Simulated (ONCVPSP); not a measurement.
**Pseudopotential generation for arsenic: ONCV, PBE**

Task: generate the file, and judge it by its errors in other configurations, its logarithmic derivatives, its ghosts and its cutoff.

Method: ONCVPSP 4.0.1.1 (patched build), PBE, scalar-relativistic.

### 1 The design

The settings as typed:

| Quantity | Value |
| --- | --- |
| element | arsenic (As, Z = 33) |
| type | optimised norm-conserving Vanderbilt (ONCV) |
| frozen core | [Ar] |
| valence charge | 15 |
| reference configuration | 3d10 4s2 4p3 |
| partial waves | 4s: rc 1.35 bohr, ncon 5, nbas 9, qcut 4.7 1/bohr, 3 projectors, debl 1.3 Ha; 4p: rc 2.10 bohr, ncon 4, nbas 7, qcut 4.6 1/bohr, 3 projectors, debl 2.7 Ha; 3d: rc 0.80 bohr, ncon 3, nbas 8, qcut 20.9 1/bohr, 2 projectors, debl 0.9 Ha |
| local potential | polynomial inside 0.70 bohr (lpopt 5, dvloc0 0 Ha) |
| core correction | not asked for |

### 2 Generating the potential

As.dat

```
# ATOM AND REFERENCE CONFIGURATION
# atsym  z   nc   nv     iexc    psfile
  As 33.00    5    3        4      upf
#
#   n    l    f
    1    0    2.00
    2    0    2.00
    2    1    6.00
    3    0    2.00
    3    1    6.00
    3    2   10.00
    4    0    2.00
    4    1    3.00
#
# PSEUDOPOTENTIAL AND OPTIMIZATION
# lmax
    2
#
#   l,   rc,      ep,       ncon, nbas, qcut
    0    1.35    0.00    5    9    4.70
    1    2.10    0.00    4    7    4.60
    2    0.80    0.00    3    8   20.90
#
# LOCAL POTENTIAL
# lloc, lpopt,  rc(5),   dvloc0
    4    5    0.70    0.00
#
# VANDERBILT-KLEINMAN-BYLANDER PROJECTORs
# l, nproj, debl
    0    3    1.30
    1    3    2.70
    2    2    0.90
#
# MODEL CORE CHARGE
# icmod, fcfact, rcfact
    0    0.00    0.00
#
# LOG DERIVATIVE ANALYSIS
# epsh1, epsh2, depsh
   -3.00    5.00    0.02
#
# OUTPUT GRID
# rlmax, drl
    6.00    0.01
#
# TEST CONFIGURATIONS
# ncnf
    4
# nvcnf
#   n    l    f
    3
    3    2   10.00
    4    0    2.00
    4    1    2.00
#
    3
    3    2   10.00
    4    0    2.00
    4    1    1.00
#
    3
    3    2   10.00
    4    0    2.00
    4    1    0.00
#
    3
    3    2   10.00
    4    0    0.00
    4    1    5.00
#
```

Run with:

```bash
$ oncvpsp.x < As.dat > As.out
```

Output in As.out (without the consistency checks and plot data):

```text
ONCVPSP  (Optimized Norm-Conservinng Vanderbilt PSeudopotential)
scalar-relativistic version 4.0.1.1, modified

#   n    l    f        energy (Ha)
    1    0    2.00    -4.3068475E+02
    2    0    2.00    -5.4637418E+01
    2    1    6.00    -4.7908348E+01
    3    0    2.00    -6.9936029E+00
    3    1    6.00    -4.9125576E+00
    3    2   10.00    -1.4936966E+00
    4    0    2.00    -5.3265325E-01
    4    1    3.00    -1.9091332E-01

Reference configufation results
  iterations    23
  all-electron total energy (Ha)   -2.26080651D+03

Begin loop to  construct optimized pseudo wave functions
and semi-local pseudopoentials for all angular momenta

   Wellstate for l =  0  n =  5
     eigenvalue =   0.7673
     asymptotic potential =   1.2673
     half-point radius =  3.3994

   Wellstate for l =  0  n =  6
     eigenvalue =   2.0673
     asymptotic potential =   2.5673
     half-point radius =  3.6873

Calculating optimized projector #   1

 for l=   0

    Fraction of norm inside rc  0.200978
    Optimizing pswf for qcut=   4.70 a_B^-1,  ecut=  11.03 Ha
    Residual kinetic energy error=  6.33D-03 Ha

    Energy error per electron        Cutoff
         Ha          eV             Ha
         0.01000     0.27211        7.21
         0.00100     0.02721      102.02
         0.00010     0.00272      124.51
         0.00001     0.00027      138.45

Calculating optimized projector #   2

 for l=   0

    Fraction of norm inside rc  0.109368
    Optimizing pswf for qcut=   4.70 a_B^-1,  ecut=  11.03 Ha
    Residual kinetic energy error=  1.68D-03 Ha

    Energy error per electron        Cutoff
         Ha          eV             Ha
         0.01000     0.27211        8.20
         0.00100     0.02721       12.39
         0.00010     0.00272      146.29
         0.00001     0.00027      168.71

Calculating optimized projector #   3

 for l=   0

    Fraction of norm inside rc  0.078576
    Optimizing pswf for qcut=   4.70 a_B^-1,  ecut=  11.03 Ha
    Residual kinetic energy error=  6.34D-03 Ha

    Energy error per electron        Cutoff
         Ha          eV             Ha
         0.01000     0.27211       10.16
         0.00100     0.02721       15.09
         0.00010     0.00272      168.92
         0.00001     0.00027      208.92

   Wellstate for l =  1  n =  6
     eigenvalue =   2.5091
     asymptotic potential =   3.0091
     half-point radius =  3.7080

   Wellstate for l =  1  n =  7
     eigenvalue =   5.2091
     asymptotic potential =   5.7091
     half-point radius =  3.4831

Calculating optimized projector #   1

 for l=   1

    Fraction of norm inside rc  0.391883
    Optimizing pswf for qcut=   4.60 a_B^-1,  ecut=  10.60 Ha
    Residual kinetic energy error=  7.21D-05 Ha

    Energy error per electron        Cutoff
         Ha          eV             Ha
         0.01000     0.27211        2.35
         0.00100     0.02721        6.82
         0.00010     0.00272       10.12
         0.00001     0.00027       28.28

Calculating optimized projector #   2

 for l=   1

    Fraction of norm inside rc  0.146365
    Optimizing pswf for qcut=   4.60 a_B^-1,  ecut=  10.60 Ha
    Residual kinetic energy error=  1.04D-03 Ha

    Energy error per electron        Cutoff
         Ha          eV             Ha
         0.01000     0.27211        7.68
         0.00100     0.02721       10.84
         0.00010     0.00272       31.86
         0.00001     0.00027       41.93

Calculating optimized projector #   3

 for l=   1

    Fraction of norm inside rc  0.156118
    Optimizing pswf for qcut=   4.60 a_B^-1,  ecut=  10.60 Ha
    Residual kinetic energy error=  3.11D-02 Ha

    Energy error per electron        Cutoff
         Ha          eV             Ha
         0.01000     0.27211       11.83
         0.00100     0.02721       19.10
         0.00010     0.00272       38.99
         0.00001     0.00027       55.59

WARNING wellstate: negative energy specified for n= 4 l=  2
WARNING scattering state with energy  0.25000000
WARNING will be used for the first projector

   Wellstate for l =  2  n =  4
     eigenvalue =   0.2500
     asymptotic potential =   0.7500
     half-point radius =  6.2100

Calculating optimized projector #   1

 for l=   2

    Fraction of norm inside rc  0.710642
    Optimizing pswf for qcut=  20.92 a_B^-1,  ecut= 218.83 Ha
    Residual kinetic energy error=  3.43D-07 Ha

    Energy error per electron        Cutoff
         Ha          eV             Ha
         0.01000     0.27211      137.20
         0.00100     0.02721      162.33
         0.00010     0.00272      182.25
         0.00001     0.00027      197.55

Calculating optimized projector #   2

 for l=   2

    Fraction of norm inside rc  0.015285
    Optimizing pswf for qcut=  20.92 a_B^-1,  ecut= 218.83 Ha
    Residual kinetic energy error=  1.63D-08 Ha

    Energy error per electron        Cutoff
         Ha          eV             Ha
         0.01000     0.27211       90.29
         0.00100     0.02721      125.70
         0.00010     0.00272      153.48
         0.00001     0.00027      176.33

Construct Vanderbilt / Kleinmman-Bylander projectors

B matrix Hermiticity error, ll=   0
   1   2    8.3933E-05
   1   3   -1.5865E-04
   2   3    6.4482E-05

  Orthonormal projector coefficients -1.0642E+02  5.6569E+01  8.5350E+00

B matrix Hermiticity error, ll=   1
   1   2   -1.3534E-04
   1   3    1.5627E-04
   2   3    1.8028E-04

  Orthonormal projector coefficients  1.2788E+01  1.8373E+00  2.8523E-01

B matrix Hermiticity error, ll=   2
   1   2    1.5448E-04

  Orthonormal projector coefficients -2.3849E+01 -5.5288E+00

Pseudoatom total energy -110.254100

Diagnostic tests using Vanderbilt-Kleinman-Bylander pseudopotentials
  1 or more projectors used as specified by nproj input data

   l    rcore       rmatch      e in        delta e   norm test  slope test

   0   1.3558365   1.3970026  -0.5326533  -0.0000002   1.0000442   1.0000318
run_diag: lschvkbbe ERROR   2   1   0  60  7.67346740E-01  6.88815166E-01
   0   1.3558365   1.3970026   0.7673467  -0.0785316   0.0017848   0.0020186
run_diag: lschvkbbe ERROR   3   1   0  60  2.06734675E+00  1.81061207E+00
   0   1.3558365   1.3970026   2.0673467  -0.2567347   0.0508493   0.0623904

   1   2.1108525   2.1749426  -0.1909133  -0.0000005   1.0000293   1.0000475
   1   2.1108525   2.1749426   2.5090867   0.0000311   1.0001878   1.0001878
   1   2.1108525   2.1749426   5.2090867   0.0000614   1.0004514   1.0004514

   2   0.8009124   0.8252298  -1.4936966  -0.0000717   1.0002548   1.0002717
   2   0.8009124   0.8252298   0.2500000  -0.0000527   1.0004835   1.0004835

 Testing for bound ghosts
   n   l    E NL Schr. Eq   E Basis Diag.   E Cutoff

       0                       -7.098025    241.92  WARNING - GHOST(-)
   1   0       -0.532653       -0.509450    241.92

   2   1       -0.190914       -0.185790     67.61

   3   2       -1.493768       -1.485359    537.03

 Testing for highly-localized positive-energy ghosts
       l    <radius>/rc     E Basis Diag.   E Cutoff

       0        0.963900       15.334202    241.92  WARNING - GHOST(+)

       0        0.373984       26.438927    241.92  WARNING - GHOST(+)

       1        0.206517        6.147911     67.61  WARNING - GHOST(+)

Test configuration 0

   n   l     f        eae           eps        diff
   1   0  2.0000 -430.68474654
   2   0  2.0000  -54.63741766
   2   1  6.0000  -47.90834793
   3   0  2.0000   -6.99360286
   3   1  6.0000   -4.91255763
   3   2 10.0000   -1.49369658   -1.49376832   -7.17D-05
   4   0  2.0000   -0.53265325   -0.53265344   -1.83D-07
   4   1  3.0000   -0.19091332   -0.19091378   -4.57D-07

    Total energies and differences
      AE_ref= -2.26080651D+03  AE_tst= -2.26080651D+03  dif=  0.00D+00
      PS_ref= -1.10254100D+02  PS_tst= -1.10254100D+02  dif=  2.13D-13
      PSP excitation error= -2.13D-13

Test configuration 1

   n   l     f        eae           eps        diff
   1   0  2.0000 -431.04793338
   2   0  2.0000  -54.99773572
   2   1  6.0000  -48.26903610
   3   0  2.0000   -7.35274464
   3   1  6.0000   -5.27167127
   3   2 10.0000   -1.85213267   -1.85048068    1.65D-03
   4   0  2.0000   -0.85830378   -0.85831892   -1.51D-05
   4   1  2.0000   -0.49022998   -0.49028397   -5.40D-05

    Total energies and differences
      AE_ref= -2.26080651D+03  AE_tst= -2.26047028D+03  dif=  3.36D-01
      PS_ref= -1.10254100D+02  PS_tst= -1.09917801D+02  dif=  3.36D-01
      PSP excitation error= -7.08D-05

Test configuration 2

   n   l     f        eae           eps        diff
   1   0  2.0000 -431.48242963
   2   0  2.0000  -55.42607330
   2   1  6.0000  -48.69813149
   3   0  2.0000   -7.77848885
   3   1  6.0000   -5.69728781
   3   2 10.0000   -2.27619489   -2.27142162    4.77D-03
   4   0  2.0000   -1.22918273   -1.22914602    3.67D-05
   4   1  1.0000   -0.83306953   -0.83317816   -1.09D-04

    Total energies and differences
      AE_ref= -2.26080651D+03  AE_tst= -2.25981179D+03  dif=  9.95D-01
      PS_ref= -1.10254100D+02  PS_tst= -1.09259042D+02  dif=  9.95D-01
      PSP excitation error= -3.42D-04

Test configuration 3

   n   l     f        eae           eps        diff
   1   0  2.0000 -431.97662462
   2   0  2.0000  -55.91023323
   2   1  6.0000  -49.18349980
   3   0  2.0000   -8.25834629
   3   1  6.0000   -6.17686237
   3   2 10.0000   -2.75313011   -2.74370169    9.43D-03
   4   0  2.0000   -1.63281311   -1.63221985    5.93D-04

    Total energies and differences
      AE_ref= -2.26080651D+03  AE_tst= -2.25879371D+03  dif=  2.01D+00
      PS_ref= -1.10254100D+02  PS_tst= -1.08240802D+02  dif=  2.01D+00
      PSP excitation error= -5.01D-04

Test configuration 4

   n   l     f        eae           eps        diff
   1   0  2.0000 -430.80800540
   2   0  2.0000  -54.75646416
   2   1  6.0000  -48.02717547
   3   0  2.0000   -7.11544372
   3   1  6.0000   -5.03385765
   3   2 10.0000   -1.61183053   -1.61199137   -1.61D-04
   4   1  5.0000   -0.23642924   -0.23632334    1.06D-04

    Total energies and differences
      AE_ref= -2.26080651D+03  AE_tst= -2.26010620D+03  dif=  7.00D-01
      PS_ref= -1.10254100D+02  PS_tst= -1.09554098D+02  dif=  7.00D-01
      PSP excitation error=  3.08D-04
```

Wall time 6.7 s (1 thread of Neoverse-N1, shared host).

The projector energies used in the d channel were -1.494, 0.250 Ha; the program set a typed value aside.

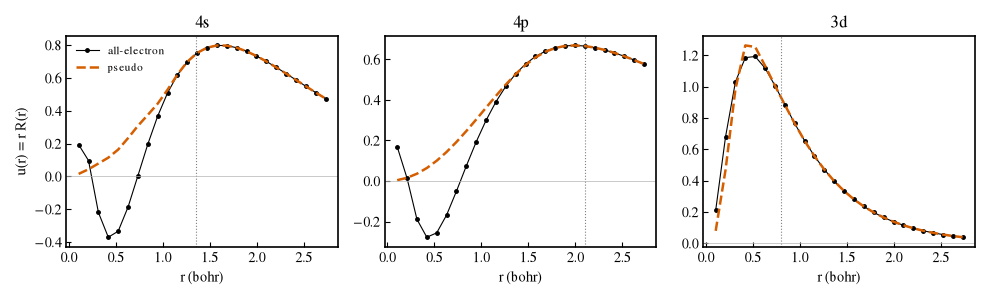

All-electron and pseudo partial waves (4s, 4p, 3d), with the matching radii dotted. The curves join 26 sampled radii, too few to resolve the innermost nodes.

### 3 The configuration tests of the same run

Excitation and ionisation energies from 3d10 4s2 4p3, with the error of the potential.

```tsv
valence configuration	charge	ΔE all-electron (eV)	error AE − PS (meV)
3d10 4s2 4p2	+1	9.149	-1.9
3d10 4s2 4p1	+2	27.068	-9.3
3d10 4s2 4p0	+3	54.771	-14
3d10 4s0 4p5	0	19.056	+8.4
```

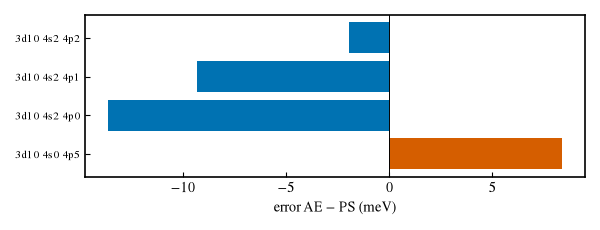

Error of the potential in each test configuration.

### 4 Logarithmic derivatives

Taken from the files of the generation run. The phase is arctan(r·R′/R) of the radial function R, unwrapped, with energies in Ha. A pole is an energy at which the radial function vanishes at the test radius. The pseudo phase is shifted by a multiple of π to meet the all-electron one at the reference energy. Levels narrower than the energy grid can be missing from the poles. The last column is the largest difference on the grid between −0.5 and +0.5 Ha.

| channel | radius (bohr) | reference (Ha) | poles AE | poles PS | window around the reference with phases within 0.05 rad (Ha) | largest difference near zero (rad) |
| --- | --- | --- | --- | --- | --- | --- |
| s | 1.37 | -0.53 | none | none | the whole range | 0.000 |
| p | 2.14 | -0.19 | 1.12 | 1.12 | the whole range | 0.000 |
| d | 0.81 | -1.49 | 1.71 | 1.71 | the whole range | 0.000 |

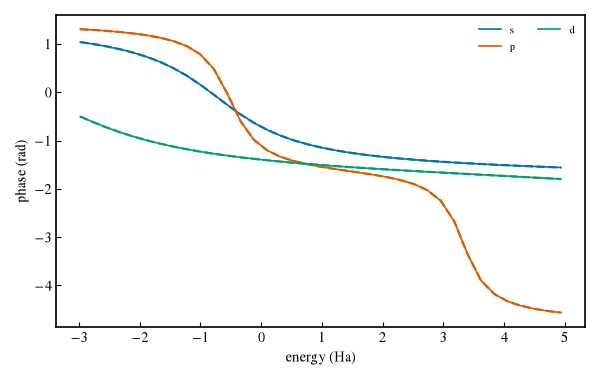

All-electron (solid) and pseudo (dashed) phases against energy.

### 5 Convergence and ghost test

Read off the output, the cutoffs (Ha) at which the residual kinetic energy of the hardest occupied pseudo-wave falls to 1 and 0.1 mHa per electron: 162 Ha and 182 Ha.

The program's own ghost test: GHOST(-) flagged for s at -193.1 eV; GHOST(+) flagged for s at 417.3 eV, s at 719.4 eV, p at 167.3 eV.

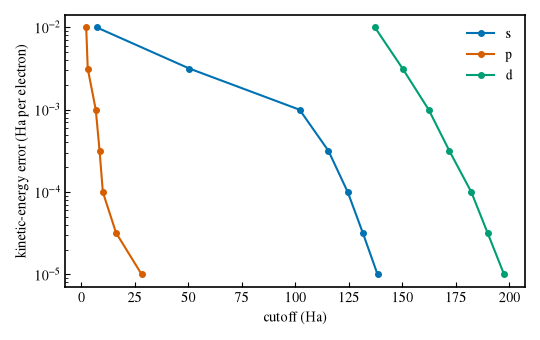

Convergence profile of the first projector's wave in each channel.

### 6 Outcome

```
                                                quantity                                  value
  cutoffs for 1 and 0.1 mHa per electron, occupied waves                      162 Ha and 182 Ha
                                            bound ghosts                        s at -193.15 eV
                                          GHOST(+) flags  s at 417 eV, s at 719 eV, p at 167 eV
                            largest test error (AE − PS)              -14 meV, for 3d10 4s2 4p0
largest phase difference near zero energy, channels read                              0.000 rad
                 projector energies reset by the program                    d: -1.494, 0.250 Ha
```

In words: A bound ghost (s) makes it unfit for use: electrons can fall into a state that the atom doesn't have. Close by lies the frozen 3s level (-190.3 eV). The worst unpolarised test, 3d10 4s2 4p0, is off by 14 meV on 54.8 eV; by total energies transferability rates as good. Atomic tests can pass in spite of a ghost, since they solve only for the levels asked. It counts as very hard, with 162 Ha needed at the looser tolerance. At the looser tolerance the 3d wave is the slowest; 4s needs 102 Ha. Near zero energy the phases of the channels with partial waves agree within 0.001 rad. The program also flags highly localised states, GHOST(+) (s, p). These are tests on the free atom; a crystal test is still owed.
